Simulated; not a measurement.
# H6OSi2: molecular dynamics

Aim: follow the molecule's vibrations and see whether its bonds hold. The start is relaxed first. Runs: 166 steps of 0.5 fs under a Nosé-Hoover thermostat at 50 K; 166 steps of 0.5 fs at constant energy, with velocities drawn for 300 K; 166 steps of 0.25 fs at constant energy, with velocities drawn for 2000 K. SMILES of the start: O[SiH2][SiH3].

All numbers below are computed with an electronic-structure code (RKS PBE0-D4/6-31G).

## 1. The system as given

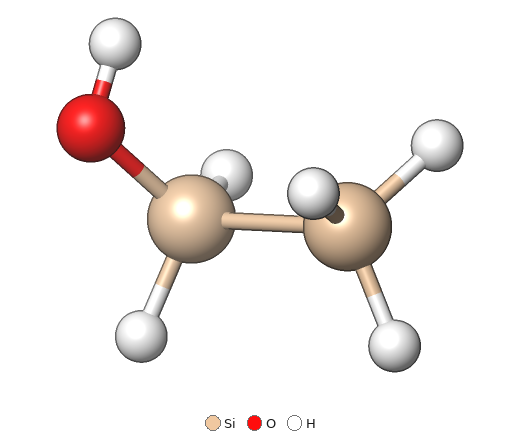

Start, viewed from a chosen angle; silicon light orange, oxygen red, hydrogen white.

Coordinates:

```xyz
9

Si    0.0000    0.0000    0.0000
O     0.0000    0.0000    1.6800
H    -0.9095   -0.2814    2.0171
H     1.3768    0.0000   -0.4862
Si   -1.0456    1.8115   -0.7393
H    -2.4302    1.4780   -1.0607
H    -1.0215    2.8436    0.2931
H    -0.3743    2.3069   -1.9374
H    -0.6877   -1.1914   -0.4862
```

## 2. Relaxing the start

input.yaml reads:

```yaml
crystal:
  periodic: [false, false, false]
  atoms:
    - { symbol: Si, position_ang: [0.0, 0.0, 0.0] }
    - { symbol: O, position_ang: [0.0, 0.0, 1.68] }
    - { symbol: H, position_ang: [-0.9095, -0.2814, 2.0171] }
    - { symbol: H, position_ang: [1.3768, 0.0, -0.4862] }
    - { symbol: Si, position_ang: [-1.0456, 1.8115, -0.7393] }
    - { symbol: H, position_ang: [-2.4302, 1.478, -1.0607] }
    - { symbol: H, position_ang: [-1.0215, 2.8436, 0.2931] }
    - { symbol: H, position_ang: [-0.3743, 2.3069, -1.9374] }
    - { symbol: H, position_ang: [-0.6877, -1.1914, -0.4862] }
basis:
  gaussian: { orbitals: "6-31G" }
hamiltonian:
  xc: pbe0
  dispersion: d4
relax:
  f_tol: 0.02
  max_steps: 40
```

The run is started by

```
dft run input.yaml --threads 1 --pin off --max-ram 2048MiB --backend cpu --events-out ev --progress --plain --runs-dir out
```

Output, cut to the lines that bear on the results:

```text
Warning: RAYON_NUM_THREADS=1 ignored (pool sized by the plan → 1); use --threads N
[...]
Functional definition: PBE0
[...]
590 factors; integrals over basis functions are off by at most 1.6e-4 eV
[...]
mean field -17887.55926738 eV, -657.3556784531 hartree, gradient 3.5e-5 eV, S^2 0.000000; 0 other end points of the search recorded, 0 dependent functions left out
[...]
reference -17887.55929518 eV, -657.3556794748 hartree; 21, 21 occupied and 26, 26 virtual orbitals, 590 factors
relax step   1: F+E_penalty+E_count = -17887.69774844 eV  Δ(F+E_penalty+E_count) = +0.000e0 eV  max|allowed force component| = 2.450e0 eV/Å  Δτ_max = 0.0000 Å  (22 SCF iters, accepted)
[...]
relax step   4: F+E_penalty+E_count = -17888.14325791 eV  Δ(F+E_penalty+E_count) = -1.571e-2 eV  max|allowed force component| = 3.221e-1 eV/Å  Δτ_max = 0.0685 Å  (27 SCF iters, accepted)
[...]
relax step   7: F+E_penalty+E_count = -17888.17316652 eV  Δ(F+E_penalty+E_count) = -4.371e-3 eV  max|allowed force component| = 1.829e-1 eV/Å  Δτ_max = 0.1206 Å  (27 SCF iters, accepted)
[...]
relax step  10: F+E_penalty+E_count = -17888.18012859 eV  Δ(F+E_penalty+E_count) = -7.746e-5 eV  max|allowed force component| = 4.290e-2 eV/Å  Δτ_max = 0.0653 Å  (27 SCF iters, accepted)
[...]
relax step  11: F+E_penalty+E_count = -17888.18019746 eV  Δ(F+E_penalty+E_count) = -6.887e-5 eV  max|allowed force component| = 2.849e-2 eV/Å  Δτ_max = 0.0113 Å  (21 SCF iters, accepted)
[...]
relax step  12: F+E_penalty+E_count = -17888.18042515 eV  Δ(F+E_penalty+E_count) = -2.277e-4 eV  max|allowed force component| = 2.883e-3 eV/Å  Δτ_max = 0.0080 Å  (21 SCF iters, accepted)
590 factors; integrals over basis functions are off by at most 1.8e-4 eV
[...]
mean field -17888.04694661 eV, -657.3736003342 hartree, gradient 1.2e-5 eV, S^2 0.000000; 1 other end points of the search recorded, 0 dependent functions left out
[...]
reference -17888.04697479 eV, -657.3736013700 hartree; 21, 21 occupied and 26, 26 virtual orbitals, 590 factors
Total energy: -17888.18045333 eV, -657.3785066158 hartree
Atom 0 at     0.069285    -0.021436     0.024887 Å, force     0.000774    -0.001446    -0.002883 eV/Å
Atom 1 at    -0.207852    -0.309103     1.716843 Å, force     0.002103    -0.000247     0.000245 eV/Å
Atom 2 at    -1.097605    -0.437573     2.075986 Å, force    -0.001717     0.000102     0.001168 eV/Å
Atom 3 at     1.551133     0.169440    -0.075531 Å, force     0.000386    -0.000901     0.000919 eV/Å
Atom 4 at    -1.075055     1.880755    -0.771181 Å, force    -0.001279    -0.000423     0.000012 eV/Å
Atom 5 at    -2.561620     1.721375    -0.592720 Å, force    -0.000150    -0.000039    -0.000310 eV/Å
Atom 6 at    -0.642925     3.124612    -0.047391 Å, force    -0.000242     0.000611     0.000315 eV/Å
Atom 7 at    -0.796248     2.055031    -2.240181 Å, force     0.000287     0.000689    -0.000673 eV/Å
Atom 8 at    -0.331112    -1.215901    -0.810312 Å, force    -0.000161     0.001655     0.001208 eV/Å
Dipole moment:    -0.304313    -0.003431    -0.177215 e Å
```

Wall time 22 s (1 thread of Arm Neoverse V2, shared host); peak memory 0.11 GiB.

Relaxation path:

| step | energy from step 1 (eV) | largest force component (eV/Å) |
| --- | --- | --- |
| 1 | 0.0000 | 2.4496 |
| 2 | -0.3817 | 1.0032 |
| 3 | -0.4298 | 0.2370 |
| 4 | -0.4455 | 0.3221 |
| 5 | -0.4656 | 0.1409 |
| 6 | -0.4710 | 0.2809 |
| 7 | -0.4754 | 0.1829 |
| 8 | -0.4817 | 0.0239 |
| 9 | -0.4823 | 0.0055 |
| 10 | -0.4824 | 0.0429 |
| 11 | -0.4824 | 0.0285 |
| 12 | -0.4827 | 0.0029 |

Step 1 is the start.

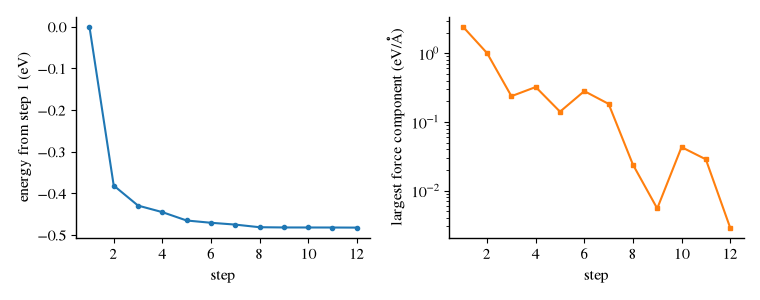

How energy and force went from step to step.

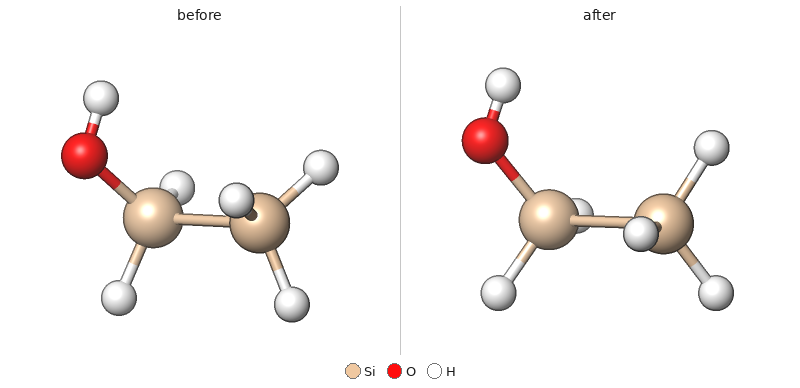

The structure before (left) and after (right), drawn at the same scale.

After: Bond lengths: Si1–O2 1.738 Å, O2–H3 0.968 Å, Si1–H4 1.497 Å, Si1–Si5 2.358 Å, Si5–H6 1.506 Å, Si5–H7 1.503 Å, Si5–H8 1.505 Å, Si1–H9 1.511 Å. Angles: Si1–O2–H3 122.0°, O2–Si1–H4 104.1°, O2–Si1–Si5 112.6°, O2–Si1–H9 111.4°, H4–Si1–Si5 110.8°, H4–Si1–H9 109.0°, Si5–Si1–H9 108.8°, Si1–Si5–H6 110.7°, Si1–Si5–H7 111.4°, Si1–Si5–H8 109.4°, H6–Si5–H7 108.3°, H6–Si5–H8 108.1°, H7–Si5–H8 108.7°.

## 3. Run 1

166 steps of 0.5 fs under a Nosé-Hoover thermostat at 50 K, from the relaxed start.

input.yaml reads:

```yaml
crystal:
  periodic: [false, false, false]
  atoms:
    - { symbol: Si, position_ang: [0.069285, -0.021436, 0.024887] }
    - { symbol: O, position_ang: [-0.207852, -0.309103, 1.716843] }
    - { symbol: H, position_ang: [-1.097605, -0.437573, 2.075986] }
    - { symbol: H, position_ang: [1.551133, 0.16944, -0.075531] }
    - { symbol: Si, position_ang: [-1.075055, 1.880755, -0.771181] }
    - { symbol: H, position_ang: [-2.56162, 1.721375, -0.59272] }
    - { symbol: H, position_ang: [-0.642925, 3.124612, -0.047391] }
    - { symbol: H, position_ang: [-0.796248, 2.055031, -2.240181] }
    - { symbol: H, position_ang: [-0.331112, -1.215901, -0.810312] }
basis:
  gaussian: { orbitals: "6-31G" }
hamiltonian:
  xc: pbe0
  dispersion: d4
md:
  timestep: 0.5
  n_steps: 166
  ensemble: nvt_nose_hoover
  temperature: 50.0
  initial_velocities: maxwell_boltzmann
  seed: 459634
```

The run is started by

```
dft run input.yaml --threads 1 --pin off --max-ram 2048MiB --backend cpu --events-out ev --progress --plain --runs-dir out
```

Output, cut to the lines that bear on the results:

```text
Warning: RAYON_NUM_THREADS=1 ignored (pool sized by the plan → 1); use --threads N
[...]
Functional definition: PBE0
[...]
589 factors; integrals over basis functions are off by at most 1.8e-4 eV
[...]
mean field -17888.04694415 eV, -657.3736002438 hartree, gradient 4.4e-5 eV, S^2 0.000000; 0 other end points of the search recorded, 0 dependent functions left out
[...]
reference -17888.04697213 eV, -657.3736012719 hartree; 21, 21 occupied and 26, 26 virtual orbitals, 589 factors
md step     0: t =     0.00 fs  T =    50.0 K  F+E_penalty+E_count = -17888.18042269 eV  E_kin = 0.045241 eV  conserved = -17888.13518169 eV  (23 SCF iters)
[...]
md step    21: t =    10.50 fs  T =    11.3 K  F+E_penalty+E_count = -17888.14517484 eV  E_kin = 0.010228 eV  conserved = -17888.13501798 eV  (24 SCF iters)
[...]
md step    42: t =    21.00 fs  T =    31.6 K  F+E_penalty+E_count = -17888.16319280 eV  E_kin = 0.028571 eV  conserved = -17888.13509163 eV  (21 SCF iters)
[...]
md step    63: t =    31.50 fs  T =    30.3 K  F+E_penalty+E_count = -17888.16161014 eV  E_kin = 0.027440 eV  conserved = -17888.13513897 eV  (21 SCF iters)
[...]
md step    82: t =    41.00 fs  T =    24.3 K  F+E_penalty+E_count = -17888.15507231 eV  E_kin = 0.022000 eV  conserved = -17888.13504884 eV  (21 SCF iters)
md step    83: t =    41.50 fs  T =    20.4 K  F+E_penalty+E_count = -17888.15146800 eV  E_kin = 0.018459 eV  conserved = -17888.13502471 eV  (21 SCF iters)
```

## 4. More of the same log: dynamics from the start

Output, continued, cut to the lines that bear on the results:

```text
md step    84: t =    42.00 fs  T =    17.5 K  F+E_penalty+E_count = -17888.14875452 eV  E_kin = 0.015795 eV  conserved = -17888.13500910 eV  (21 SCF iters)
[...]
md step   104: t =    52.00 fs  T =    32.6 K  F+E_penalty+E_count = -17888.16166497 eV  E_kin = 0.029483 eV  conserved = -17888.13510131 eV  (20 SCF iters)
[...]
md step   124: t =    62.00 fs  T =    23.4 K  F+E_penalty+E_count = -17888.15179841 eV  E_kin = 0.021156 eV  conserved = -17888.13512456 eV  (21 SCF iters)
[...]
md step   144: t =    72.00 fs  T =    31.5 K  F+E_penalty+E_count = -17888.15756204 eV  E_kin = 0.028497 eV  conserved = -17888.13505072 eV  (21 SCF iters)
[...]
md step   164: t =    82.00 fs  T =    13.1 K  F+E_penalty+E_count = -17888.13911059 eV  E_kin = 0.011856 eV  conserved = -17888.13502792 eV  (21 SCF iters)
[...]
Total energy: -17888.14425951 eV, -657.3771765174 hartree
Atom 0 at     0.051070    -0.031464     0.023078 Å, force     0.074204    -0.210247    -0.386169 eV/Å
Atom 1 at    -0.177589    -0.289581     1.718023 Å, force    -0.243161    -0.064316     0.225139 eV/Å
Atom 2 at    -1.066034    -0.420897     2.081501 Å, force     0.024071    -0.007814     0.096934 eV/Å
Atom 3 at     1.541539     0.129552    -0.055281 Å, force    -0.077656    -0.069771    -0.175815 eV/Å
Atom 4 at    -1.071796     1.879267    -0.775331 Å, force     0.034773     0.146367     0.353420 eV/Å
Atom 5 at    -2.553232     1.621844    -0.768482 Å, force    -0.033161     0.006832    -0.170529 eV/Å
Atom 6 at    -0.844716     3.061112     0.129840 Å, force     0.040357    -0.040718     0.013263 eV/Å
Atom 7 at    -0.567057     2.268075    -2.130290 Å, force    -0.085790    -0.063255    -0.176323 eV/Å
Atom 8 at    -0.452498    -1.231698    -0.800148 Å, force     0.266363     0.302923     0.220080 eV/Å
Dipole moment:    -0.308150    -0.016820    -0.195341 e Å
```

Wall time 4.4 min (1 thread of Arm Neoverse V2, shared host); peak memory 0.1 GiB.

## 5. What the atoms did

One step in 12; energies are changes from step 0:

| time (fs) | T (K) | potential energy change (meV/atom) | conserved energy change (meV/atom) |
| --- | --- | --- | --- |
| 0.0 | 50 | 0.0 | 0.00 |
| 6.0 | 25 | 2.5 | 0.01 |
| 12.0 | 13 | 3.8 | 0.02 |
| 18.0 | 32 | 1.9 | 0.01 |
| 24.0 | 27 | 2.4 | 0.01 |
| 30.0 | 26 | 2.6 | 0.01 |
| 36.0 | 34 | 1.7 | 0.01 |
| 42.0 | 17 | 3.5 | 0.02 |
| 48.0 | 19 | 3.4 | 0.01 |
| 54.0 | 42 | 1.2 | 0.00 |
| 60.0 | 25 | 3.0 | 0.01 |
| 66.0 | 13 | 4.3 | 0.02 |
| 72.0 | 31 | 2.5 | 0.01 |
| 78.0 | 27 | 3.1 | 0.01 |
| 83.0 | 19 | 4.0 | 0.01 |

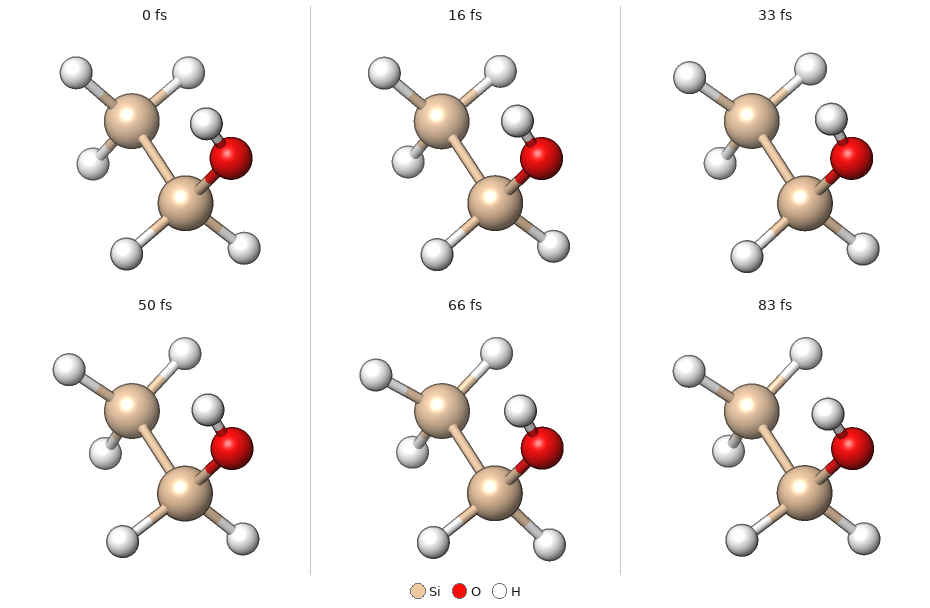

The system at six times, viewed from a free direction. Sticks join atoms within a bonding distance in each frame.

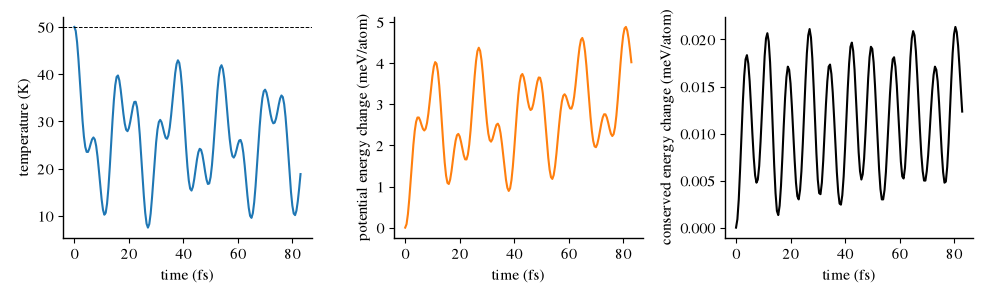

Time series of the run, each on its own scale. The dashed line is the set temperature.

## 6. Frames from the trajectory

Extended XYZ, with forces in eV/Å:

```xyz
9
time_fs=10.5 T=11 dE=0.0352
Si    0.065   -0.025    0.025    0.154    0.445    0.095
O    -0.200   -0.309    1.717   -0.217    0.020    0.112
H    -1.110   -0.382    2.046    0.081   -0.026    0.116
H     1.533    0.241   -0.067    0.053   -0.133   -0.072
Si   -1.075    1.877   -0.773    0.100    0.095   -0.329
H    -2.560    1.742   -0.582   -0.059   -0.042   -0.157
H    -0.670    3.096   -0.015    0.108    0.151    0.154
H    -0.713    2.146   -2.236   -0.218   -0.176    0.360
H    -0.351   -1.211   -0.768   -0.002   -0.334   -0.279
9
time_fs=21.0 T=32 dE=0.0172
Si    0.062   -0.023    0.022   -0.020   -0.428   -0.153
O    -0.200   -0.308    1.721    0.043    0.051   -0.087
H    -1.082   -0.351    2.118    0.022   -0.004   -0.071
H     1.542    0.193   -0.112   -0.050    0.000    0.072
Si   -1.075    1.878   -0.773   -0.110    0.110    0.356
H    -2.572    1.728   -0.696    0.035   -0.011    0.072
H    -0.657    3.066    0.067   -0.091   -0.087   -0.140
H    -0.742    2.135   -2.201    0.140    0.047   -0.258
H    -0.301   -1.261   -0.809    0.032    0.323    0.208
9
time_fs=31.0 T=30 dE=0.0192
Si    0.061   -0.027    0.020    0.011   -0.136    0.127
O    -0.198   -0.303    1.720    0.129    0.010   -0.103
H    -1.063   -0.329    2.149   -0.054    0.001   -0.108
H     1.543    0.149   -0.102    0.015    0.098    0.050
Si   -1.076    1.881   -0.770   -0.023   -0.074    0.070
H    -2.572    1.702   -0.758    0.022    0.010    0.126
H    -0.688    3.056    0.089   -0.086    0.011   -0.112
H    -0.706    2.126   -2.201    0.118    0.081   -0.076
H    -0.283   -1.239   -0.813   -0.133   -0.001    0.026
9
time_fs=41.5 T=20 dE=0.0290
Si    0.061   -0.035    0.021    0.133    0.531    0.153
O    -0.190   -0.298    1.714   -0.122   -0.053    0.167
H    -1.081   -0.310    2.091   -0.026   -0.034    0.084
H     1.539    0.175   -0.058    0.037   -0.057   -0.131
Si   -1.078    1.882   -0.768    0.255   -0.095   -0.461
H    -2.566    1.679   -0.729   -0.047   -0.018   -0.118
H    -0.779    3.093    0.047    0.091    0.164    0.172
H    -0.594    2.167   -2.195   -0.273   -0.107    0.367
H    -0.367   -1.206   -0.789   -0.049   -0.331   -0.234
9
time_fs=52.0 T=33 dE=0.0188
Si    0.062   -0.035    0.021   -0.113   -0.079   -0.289
O    -0.190   -0.296    1.719   -0.043   -0.032    0.051
H    -1.088   -0.322    2.081    0.012   -0.027    0.079
H     1.545    0.148   -0.120   -0.068   -0.086    0.001
Si   -1.075    1.883   -0.767   -0.056    0.089    0.189
H    -2.562    1.645   -0.784    0.010   -0.013   -0.032
H    -0.832    3.124    0.057    0.044   -0.148    0.009
H    -0.617    2.177   -2.159    0.013    0.004   -0.212
H    -0.422   -1.233   -0.809    0.201    0.292    0.204
9
time_fs=62.0 T=23 dE=0.0286
Si    0.061   -0.030    0.018   -0.173   -0.139    0.132
O    -0.193   -0.296    1.726    0.189    0.042   -0.200
H    -1.071   -0.357    2.129    0.004    0.011   -0.094
H     1.541    0.063   -0.182    0.048    0.106    0.168
Si   -1.072    1.884   -0.767   -0.175   -0.043    0.078
H    -2.552    1.602   -0.864    0.031    0.039    0.180
H    -0.834    3.090    0.111   -0.036   -0.103   -0.119
H    -0.668    2.169   -2.176    0.201    0.103   -0.145
H    -0.391   -1.218   -0.797   -0.090   -0.016    0.001
9
time_fs=72.5 T=30 dE=0.0241
Si    0.056   -0.029    0.019    0.104    0.147    0.299
O    -0.185   -0.294    1.723   -0.040    0.026   -0.002
H    -1.066   -0.390    2.116    0.036    0.010   -0.045
H     1.544    0.060   -0.107    0.021    0.085   -0.030
Si   -1.073    1.883   -0.770    0.174   -0.147   -0.500
H    -2.546    1.587   -0.810   -0.052    0.045   -0.028
H    -0.844    3.047    0.127    0.041    0.241    0.110
H    -0.600    2.219   -2.190   -0.163   -0.083    0.433
H    -0.416   -1.197   -0.774   -0.122   -0.323   -0.236
9
time_fs=83.0 T=19 dE=0.0362
Si    0.051   -0.032    0.023    0.074   -0.210   -0.386
O    -0.178   -0.290    1.718   -0.243   -0.064    0.225
H    -1.066   -0.421    2.082    0.024   -0.008    0.097
H     1.542    0.130   -0.055   -0.078   -0.070   -0.176
Si   -1.072    1.879   -0.775    0.035    0.146    0.353
H    -2.553    1.622   -0.768   -0.033    0.007   -0.171
H    -0.845    3.061    0.130    0.040   -0.041    0.013
H    -0.567    2.268   -2.130   -0.086   -0.063   -0.176
H    -0.453   -1.232   -0.800    0.266    0.303    0.220
```

On run 1: Against a set 50 K the second half averages 25 K with a spread of 9 K; 3 meV/atom has gone into potential energy, and a thermostat that acts over some 100 fs has not made it up in 83 fs. The conserved energy strays from its start by at most 0.02 meV/atom, 0.8 % of the mean kinetic energy, which is good for a step of 0.5 fs. The bonding pattern survives the run.

## 7. Run 2

166 steps of 0.5 fs at constant energy, with velocities drawn for 300 K, from the relaxed start. H is given a mass of 2.014 u.

input.yaml, as its differences from that of step 3:

```diff
@@ -20,5 +20,6 @@
   n_steps: 166
-  ensemble: nvt_nose_hoover
-  temperature: 50.0
+  ensemble: nve
+  temperature: 300.0
   initial_velocities: maxwell_boltzmann
-  seed: 459634
+  seed: 111290
+  masses: [{ species: H, mass: 2.014 }]
```

The run is started by

```
dft run input.yaml --threads 1 --pin off --max-ram 2048MiB --backend cpu --events-out ev --progress --plain --runs-dir out
```

Output, cut to the lines that bear on the results:

```text
Warning: RAYON_NUM_THREADS=1 ignored (pool sized by the plan → 1); use --threads N
[...]
Functional definition: PBE0
[...]
589 factors; integrals over basis functions are off by at most 1.8e-4 eV
[...]
mean field -17888.04694415 eV, -657.3736002438 hartree, gradient 4.4e-5 eV, S^2 0.000000; 0 other end points of the search recorded, 0 dependent functions left out
[...]
reference -17888.04697213 eV, -657.3736012719 hartree; 21, 21 occupied and 26, 26 virtual orbitals, 589 factors
md step     0: t =     0.00 fs  T =   300.0 K  F+E_penalty+E_count = -17888.18042269 eV  E_kin = 0.271446 eV  conserved = -17887.90897669 eV  (23 SCF iters)
[...]
md step    21: t =    10.50 fs  T =   162.2 K  F+E_penalty+E_count = -17888.05546944 eV  E_kin = 0.146720 eV  conserved = -17887.90874929 eV  (22 SCF iters)
[...]
md step    42: t =    21.00 fs  T =   235.6 K  F+E_penalty+E_count = -17888.12203084 eV  E_kin = 0.213209 eV  conserved = -17887.90882153 eV  (23 SCF iters)
[...]
md step    63: t =    31.50 fs  T =   193.8 K  F+E_penalty+E_count = -17888.08407921 eV  E_kin = 0.175341 eV  conserved = -17887.90873812 eV  (23 SCF iters)
[...]
md step    82: t =    41.00 fs  T =   122.5 K  F+E_penalty+E_count = -17888.01955812 eV  E_kin = 0.110802 eV  conserved = -17887.90875638 eV  (23 SCF iters)
md step    83: t =    41.50 fs  T =   138.6 K  F+E_penalty+E_count = -17888.03425553 eV  E_kin = 0.125425 eV  conserved = -17887.90883087 eV  (22 SCF iters)
```

## 8. The output, continued: dynamics from the start

The log, continued, cut to the lines that bear on the results:

```text
md step    84: t =    42.00 fs  T =   151.1 K  F+E_penalty+E_count = -17888.04556932 eV  E_kin = 0.136704 eV  conserved = -17887.90886497 eV  (21 SCF iters)
[...]
md step   104: t =    52.00 fs  T =   199.2 K  F+E_penalty+E_count = -17888.08887692 eV  E_kin = 0.180199 eV  conserved = -17887.90867750 eV  (22 SCF iters)
[...]
md step   124: t =    62.00 fs  T =    83.6 K  F+E_penalty+E_count = -17887.98426419 eV  E_kin = 0.075660 eV  conserved = -17887.90860398 eV  (21 SCF iters)
[...]
md step   144: t =    72.00 fs  T =   133.1 K  F+E_penalty+E_count = -17888.02909518 eV  E_kin = 0.120470 eV  conserved = -17887.90862539 eV  (20 SCF iters)
[...]
md step   164: t =    82.00 fs  T =   140.2 K  F+E_penalty+E_count = -17888.03533881 eV  E_kin = 0.126850 eV  conserved = -17887.90848893 eV  (21 SCF iters)
[...]
Total energy: -17888.04724797 eV, -657.3736114088 hartree
Atom 0 at     0.066851     0.026845     0.082396 Å, force    -0.062768     0.166409    -0.527509 eV/Å
Atom 1 at    -0.227319    -0.403571     1.742969 Å, force    -0.125342    -0.086716    -0.041879 eV/Å
Atom 2 at    -0.973054    -0.960596     2.034333 Å, force     0.276054     0.272382    -0.218647 eV/Å
Atom 3 at     1.530290     0.342992    -0.079693 Å, force    -0.034249    -0.148651     0.282446 eV/Å
Atom 4 at    -1.083934     1.909321    -0.816960 Å, force     0.821971    -0.886299    -0.097489 eV/Å
Atom 5 at    -2.462608     1.885323    -0.374817 Å, force    -1.042077     0.185834     0.281837 eV/Å
Atom 6 at    -0.371452     3.136608    -0.461142 Å, force     0.182189     0.699344     0.270470 eV/Å
Atom 7 at    -1.037275     1.800838    -2.310191 Å, force    -0.021669    -0.089255    -0.131234 eV/Å
Atom 8 at    -0.251885    -1.109360    -0.869749 Å, force     0.005891    -0.113048     0.182005 eV/Å
Dipole moment:    -0.289618    -0.138674    -0.138737 e Å
```

Run time: 4.4 min. Hardware: 1 thread of Arm Neoverse V2, shared host; peak memory 0.1 GiB.

(Continued in part 2 of 2.)
